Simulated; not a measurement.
# Simulated STM of Mg(0001)-(2x2)-Gd, hcp site, part 3 of 4

What would an STM show on Mg(0001)-(2x2)-Gd, hcp site at several biases?

Plane-wave DFT, PBE-D3(BJ), built-in PAW (the session's first sound run).

So far, work function, upper face (eV): step 2 (relaxing the slab) 2.55; step 3 (images and spectra) 2.50.

## Step 4: Another functional: hamiltonian.xc = "r2scan"

This step: plane-wave DFT, r2SCAN, built-in PAW; Tersoff-Hamann images, but for the change named below.

The geometry is kept and the functional is r2SCAN; other changes against the main runs: but for the change named below files, cutoff 420 → 500 and no dispersion term, which doesn't act on the electrons.

The input, input.yaml:

```yaml
crystal:
  lattice:
    - [6.42, 0.0, 0.0]
    - [3.21, 5.5598830923, 0.0]
    - [0.0, 0.0, 27.7137742284]
  atoms:
    - { symbol: Mg, position: [0.3333333333, 0.3333333333, 0.3067066914] }
    - { symbol: Mg, position: [0.3333333333, 0.8333333333, 0.3067066914] }
    - { symbol: Mg, position: [0.8333333333, 0.3333333333, 0.3067066914] }
    - { symbol: Mg, position: [0.8333333333, 0.8333333333, 0.3067066914] }
    - { symbol: Mg, position: [0.0, 0.0, 0.4007581179] }
    - { symbol: Mg, position: [0.0, 0.5, 0.4007581179] }
    - { symbol: Mg, position: [0.5, 0.0, 0.4007581179] }
    - { symbol: Mg, position: [0.5, 0.5, 0.4007581179] }
    - { symbol: Mg, position: [0.3333333333, 0.3333333333, 0.4926511725] }
    - { symbol: Mg, position: [0.3288079721, 0.8355960139, 0.4944374043] }
    - { symbol: Mg, position: [0.8355960139, 0.3288079721, 0.4944374043] }
    - { symbol: Mg, position: [0.8355960139, 0.8355960139, 0.4944374043] }
    - { symbol: Mg, position: [0.0, 0.0, 0.6035553437] }
    - { symbol: Mg, position: [-0.0030738278, 0.5015369139, 0.5840390711] }
    - { symbol: Mg, position: [0.5015369139, -0.0030738278, 0.5840390711] }
    - { symbol: Mg, position: [0.5015369139, 0.5015369139, 0.5840390711] }
    - { symbol: Gd, position: [0.3333333333, 0.3333333333, 0.6777701271], spin: 7.0 }
magnetization:
  spin_polarized: true
kpoints:
  mp_grid: { grid: [12, 12, 1] }
hamiltonian:
  xc: r2scan
scf:
  occupations: { method: fermi_dirac, width: 0.05 }
  convergence: { dr2_threshold: 1.0e-09 }
  n_extra_bands: 33
efield:
  axis: 3
  dipole_correction: true
  ramp_position: 0.97
  ramp_width: 0.06
output:
  band_densities: [{ e_range: [-0.4, 0] }, { e_range: [0, 0.4] }]
  write_potential: true
  write_density: true
  volumetric_format: npy
```

Launch:

```console
> dft run input.yaml --threads 4 --pin off --max-ram 12288MiB --backend cpu --events-out ev --progress --plain --runs-dir out
```

Numbers of over 12 decimals in the logs are rounded to 6 here.

Output:

```text
[...]
Crystal: 17 atoms, lattice volume = 989.228 Å³
Basis set: ecut = 500 eV, 25127 PW (Γ), exchange–correlation on 192×192×864 points (64 copies of the dense FFT grid, shifted against one another)
Bands: 122, of which v1, the nominal top of the filled ones, is band 89 counted from 1 (88 counted from 0)
Symmetry: 6 space group operations
k-points: 19 of 144 (time reversal used)
[...]
Starting moments: Σ|m| = 7 μB on 1 of 17 sites
[...]
SCF iter   1: F=—  HF=-40164.413840 eV  |F-HF|=—  |Δ(HF+E_count)|=         —  Δρ=8.33e-3 (↑6.94e-3 ↓8.33e-3)  dr2=1.64e1  dr2_τ=1.45e-2  dr2_m=1.87e-1  M=7.008 μB ∫|m|=7.195 μB  β_m=1.00  ethr=3.10e-3  p=-0.000 e·Å  D=-1.68e-9 V/Å  ΔV_dip=0.00 eV  dr2_dipole=3.04e0  V_vac-E_F(+/−)=4.54/4.54 eV  ⟨swp⟩=11.8  Hψ=25125  notcnv=0  defer=199
[...]
SCF iter  22: F=-40164.246356 eV  HF=-40164.246356 eV  |F-HF|=5.09e-10  |Δ(HF+E_count)|=   3.67e-9  Δρ=5.94e-8 (↑5.44e-8 ↓5.94e-8)  dr2=2.80e-10  dr2_τ=1.41e-12  dr2_m=1.93e-12  M=8.866 μB ∫|m|=9.336 μB  ethr=1.00e-12  p=0.247 e·Å  D=4.52e-2 V/Å  ΔV_dip=-1.25 eV  dr2_dipole=2.32e-11  V_vac-E_F(+/−)=2.56/3.82 eV  ⟨swp⟩=6.0  Hψ=11455  notcnv=0
SCF 1 converged in 22 iterations: F = -40164.246356 eV  dr2 = 2.80e-10
[...]
this state was not tested for a lower state beside it, because the mixer in use, unlike msr1, does not test its closes by its own steps (another_mixer; see scf.mixing.algorithm and scf.lower_state_search)
SCF converged after 22 iterations
Magnetization: 8.8664 μB (93.4332 up, 84.5668 down)
Absolute magnetization: 9.3364 μB (∫|ρ↑−ρ↓|, with the PAW one-centre terms)
[...]
Per-site moments (μB) at R_I (Å): [(-0.00272585, 1.319268), (-0.000613903, 1.319268), (-0.000613903, 1.319268), (-0.000613903, 1.319268), (0.000194117, 1.309800), (-0.0024614, 1.299237), (-0.0024614, 1.299237), (-0.0024614, 1.299237), (-0.00336603, 1.298748), (-0.00195134, 1.279235), (-0.00195134, 1.279235), (-0.00195134, 1.279235), (-0.029891, 1.342808), (0.046027, 1.279235), (0.046027, 1.279235), (0.046027, 1.279235), (7.776481, 1.320392)]
Free energy (F): -40164.246356 eV
[...]
Internal energy: -40164.177838 eV  (E = F + TS)
E sigma→0 (E₀):  -40164.212097 eV
Entropy (-TS):   -0.068518 eV (-4.030 meV/atom)
Fermi energy:    0.696508 eV
Dipole field:    D = 0.045215 V/Å  (p = 0.247185 e·Å, saw-weighted, corrected)
Work function:   Φ+ = 2.5635 eV   Φ− = 3.8166 eV
[...]
--- Band table (eV; the first three rows and the last of 38) ---
  k-point 0 ↑: bands = [... 85 lower, -1.0551, -0.7063, -0.6574, -0.6574, -0.4472, -0.4472, -0.4238, -0.0045, ... 29 higher]
  k-point 1 ↑: bands = [... 85 lower, -0.8781, -0.8179, -0.7602, -0.4516, -0.2905, -0.2451, -0.1898, -0.0670, ... 29 higher]
  k-point 2 ↑: bands = [... 85 lower, -0.9321, -0.7892, -0.3642, -0.3366, -0.2385, -0.1471, 0.0971, 0.1715, ... 29 higher]
  k-point 18 ↓: bands = [... 85 lower, 0.8910, 1.0234, 1.0497, 1.1148, 1.1698, 1.2069, 1.2469, 1.2688, ... 29 higher]
--- Band densities, each state counted as filled ---
  window                                       electrons  max residual (eV)  cut levels
  e_range: [-0.4, 0]                 1.958333 + 1.486111             4.8e-6           0
  e_range: [0, 0.4]                  1.923611 + 1.159722             2.1e-4           0
```

Wall time 10 min (4 threads of Arm Neoverse V2, shared host); peak memory 8.8 GiB; 39 min of CPU time.

Numbers from this step:

| Property | Result |
| --- | --- |
| energy at zero smearing | -40164.2121 eV |
| total moment | 8.866 μB |
| work function, upper face | 2.564 eV |
| work function, lower face | 3.817 eV |
| dipole along the normal | 0.2472 e·Å |
| decay constant at -0.4 V | 0.8160 Å⁻¹ |
| decay constant at +0.4 V | 0.7796 Å⁻¹ |
| step between the vacuum levels | -1.253 eV |

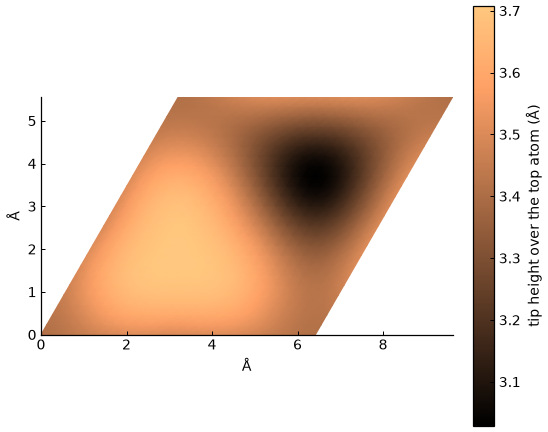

Tip height over the top atom over a1 and a2. Constant current at the density 1.799e-04 e/Å^3, sample bias -0.4 V. The cell is repeated, with its origin at the lower left corner.

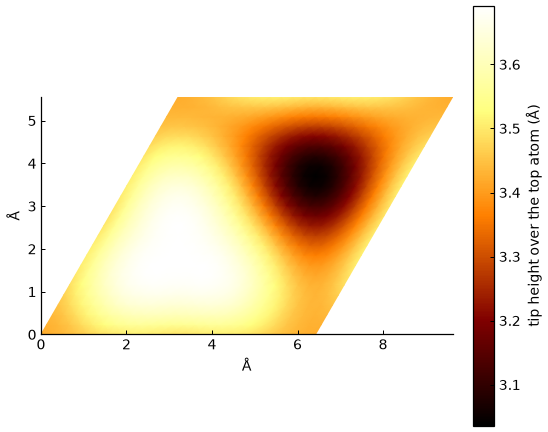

Tip height over the top atom over a1 and a2. Constant current at the density 2.440e-04 e/Å^3, sample bias -0.4 V, tip polarisation 0.4 along the up spin. The cell is repeated, with its origin at the lower left corner.

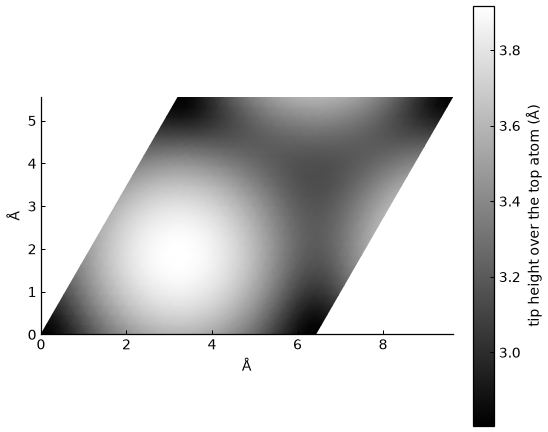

Tip height over the top atom over a1 and a2. Constant current at the density 3.257e-04 e/Å^3, sample bias +0.4 V. The cell is repeated, with its origin at the lower left corner.

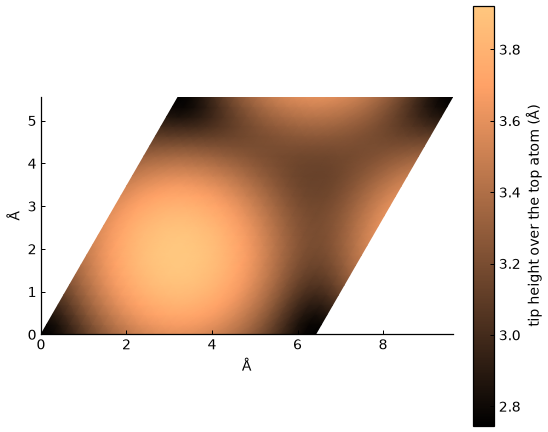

Tip height over the top atom over a1 and a2. Constant current at the density 4.283e-04 e/Å^3, sample bias +0.4 V, tip polarisation 0.4 along the up spin. The cell is repeated, with its origin at the lower left corner.

Site moment by atom:

```csv
atom,site moment (μB)
Mg1,0.00
Mg2,0.00
Mg3,0.00
Mg4,0.00
Mg5,0.00
Mg6,0.00
Mg7,0.00
Mg8,0.00
Mg9,0.00
Mg10,0.00
Mg11,0.00
Mg12,0.00
Mg13,-0.03
Mg14,0.05
Mg15,0.05
Mg16,0.05
Gd17,7.78
```

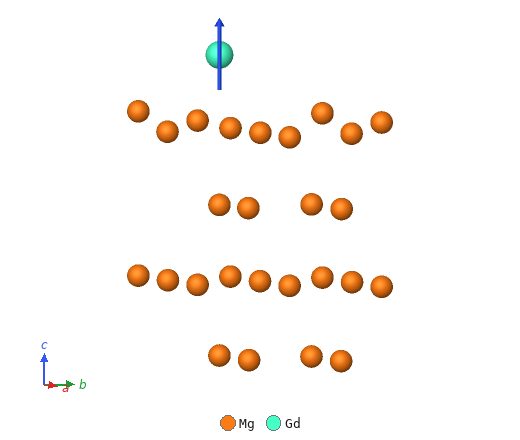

Site moment as arrows, the longest 7.78 μB. Up and down stand for the sign. Arrows give size and sign along the axis of quantisation, drawn up and down the page. Some periodic images of atoms are drawn too.

The work function comes to 2.56 eV, +0.06 eV from the first level.

## Step 5: Another functional: hamiltonian.xc = "rpbe"

This step: plane-wave DFT, RPBE, built-in PAW; Tersoff-Hamann images, but for the change named below.

The geometry is kept and the functional is RPBE; other changes against the main runs: but for the change named below files and no dispersion term, which doesn't act on the electrons.

input.yaml: that of step 4 with these lines changed.

```diff
@@ -28,3 +28,3 @@
 hamiltonian:
-  xc: r2scan
+  xc: rpbe
 scf:
```

Output:

```text
[...]
Crystal: 17 atoms, lattice volume = 989.228 Å³
Basis set: ecut = 420 eV, 19437 PW (Γ)
Bands: 122, of which v1, the nominal top of the filled ones, is band 89 counted from 1 (88 counted from 0)
Symmetry: 6 space group operations
k-points: 19 of 144 (time reversal used)
[...]
Starting moments: Σ|m| = 7 μB on 1 of 17 sites
[...]
SCF iter   1: F=—  HF=-40166.937774 eV  |F-HF|=—  |Δ(HF+E_count)|=         —  Δρ=6.44e-3 (↑6.42e-3 ↓6.44e-3)  dr2=1.60e1  dr2_m=7.34e-2  M=6.873 μB ∫|m|=6.991 μB  β_m=1.00  ethr=3.10e-3  p=-0.000 e·Å  D=-1.78e-7 V/Å  ΔV_dip=0.00 eV  dr2_dipole=2.45e0  V_vac-E_F(+/−)=4.47/4.47 eV  ⟨swp⟩=11.8  Hψ=25117  notcnv=0  defer=236
[...]
SCF iter  44: F=-40165.485089 eV  HF=-40165.485089 eV  |F-HF|=1.46e-11  |Δ(HF+E_count)|=  6.55e-11  Δρ=3.66e-8 (↑2.32e-8 ↓3.66e-8)  dr2=5.88e-11  dr2_m=1.14e-12  M=7.717 μB ∫|m|=7.953 μB  ethr=1.00e-12  p=0.247 e·Å  D=4.53e-2 V/Å  ΔV_dip=-1.25 eV  dr2_dipole=1.26e-11  V_vac-E_F(+/−)=2.39/3.65 eV  ⟨swp⟩=1.0  Hψ=9894  notcnv=0
SCF 1 converged in 44 iterations: F = -40165.485089 eV  dr2 = 5.88e-11
[...]
SCF converged after 44 iterations
an eigenvalue changed by more than its tolerance at an iteration that met the thresholds in force, so the SCF went on 1 time: the last check found none over its tolerance
Magnetization: 7.7171 μB (92.8586 up, 85.1414 down)
Absolute magnetization: 7.9538 μB (∫|ρ↑−ρ↓|, with the PAW one-centre terms)
[...]
Per-site moments (μB) at R_I (Å): [(-0.00303538, 1.319268), (9.755564048900806e-5, 1.319268), (9.75556404888149e-5, 1.319268), (9.75556404885758e-5, 1.319268), (0.000903061, 1.309800), (-0.00200728, 1.299237), (-0.00200728, 1.299237), (-0.00200728, 1.299237), (-0.0059339, 1.298748), (0.00096078, 1.279235), (0.00096078, 1.279235), (0.00096078, 1.279235), (-0.011537, 1.342808), (0.025687, 1.279235), (0.025687, 1.279235), (0.025687, 1.279235), (7.026039, 1.320392)]
Free energy (F): -40165.485089 eV
[...]
Internal energy: -40165.366753 eV  (E = F + TS)
E sigma→0 (E₀):  -40165.425921 eV
Entropy (-TS):   -0.118336 eV (-6.961 meV/atom)
Fermi energy:    0.851504 eV
Dipole field:    D = 0.045256 V/Å  (p = 0.247408 e·Å, saw-weighted, corrected)
Work function:   Φ+ = 2.3913 eV   Φ− = 3.6456 eV
[...]
--- Band table (eV; the first three rows and the last of 38) ---
  k-point 0 ↑: bands = [... 85 lower, -0.7413, -0.4645, -0.3577, -0.3577, -0.2482, -0.2482, -0.2030, 0.4431, ... 29 higher]
  k-point 1 ↑: bands = [... 85 lower, -0.6203, -0.5829, -0.5286, -0.2344, -0.0469, 0.0102, 0.0277, 0.3647, ... 29 higher]
  k-point 2 ↑: bands = [... 85 lower, -0.6415, -0.5281, -0.1468, -0.1271, 0.0607, 0.0684, 0.4778, 0.5083, ... 29 higher]
  k-point 18 ↓: bands = [... 85 lower, 1.0098, 1.0192, 1.0543, 1.0674, 1.0730, 1.1384, 1.1420, 1.1880, ... 29 higher]
--- Band densities, each state counted as filled ---
  window                                       electrons  max residual (eV)  cut levels
  e_range: [-0.4, 0]                 2.076389 + 1.652778             2.6e-6           0
  e_range: [0, 0.4]                  2.444444 + 8.284722             3.3e-6           0
```

It took 8 min on 4 threads; peak memory 5.8 GiB; 31 min of CPU time.

This step gave:

```
energy at zero smearing        : -40165.4259 eV
total moment                   : 7.717 μB
work function, upper face      : 2.391 eV
work function, lower face      : 3.646 eV
dipole along the normal        : 0.2474 e·Å
decay constant at -0.4 V       : 0.6983 Å⁻¹
decay constant at +0.4 V       : 0.6789 Å⁻¹
step between the vacuum levels : -1.254 eV
```

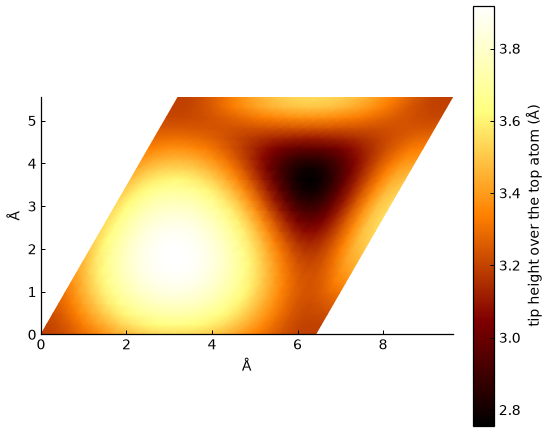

Tip height over the top atom over a1 and a2. Constant current at the density 2.214e-04 e/Å^3, sample bias -0.4 V. The cell is repeated, with its origin at the lower left corner.

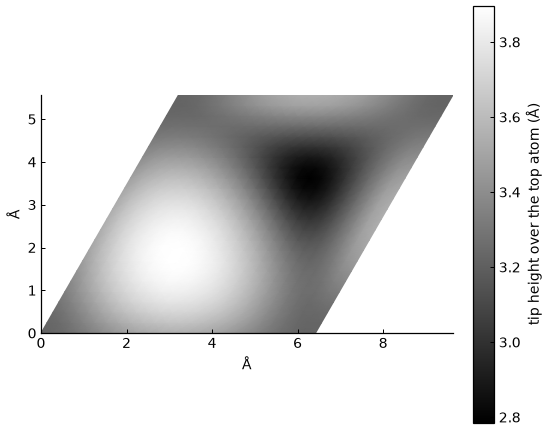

Tip height over the top atom over a1 and a2. Constant current at the density 2.891e-04 e/Å^3, sample bias -0.4 V, tip polarisation 0.4 along the up spin. The cell is repeated, with its origin at the lower left corner.

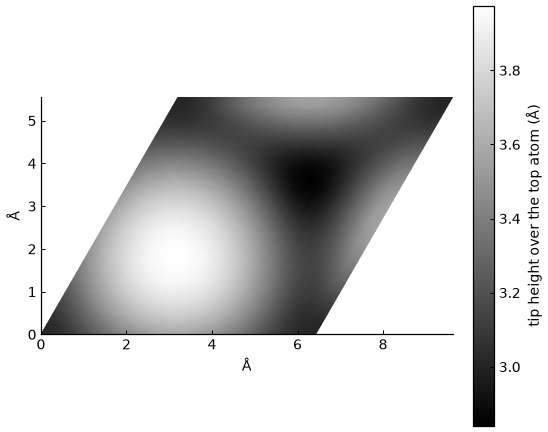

Tip height over the top atom over a1 and a2. Constant current at the density 7.168e-04 e/Å^3, sample bias +0.4 V. The cell is repeated, with its origin at the lower left corner.

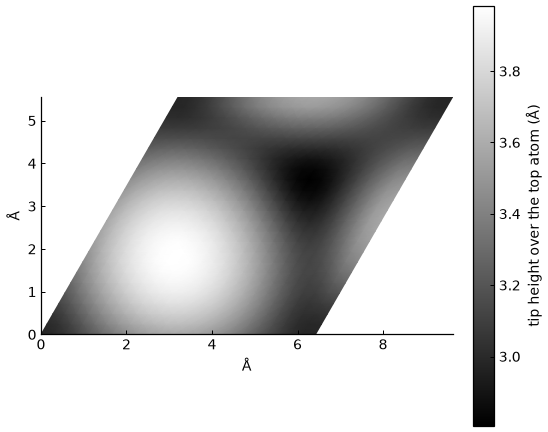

Tip height over the top atom over a1 and a2. Constant current at the density 7.712e-04 e/Å^3, sample bias +0.4 V, tip polarisation 0.4 along the up spin. The cell is repeated, with its origin at the lower left corner.

The work function comes to 2.39 eV, -0.11 eV from the first level.

(Part 3 of 4 ends here.)

[Logs are printed without paths, hosts, clocks, repeated set-up lines and the standing remarks that a program may print on its own settings, such as how far it seeks lower states.]

[Hosts, paths, dates, database ids (printed as entryN), source tags and the programs' standing remarks are cut or masked in the printed files.]
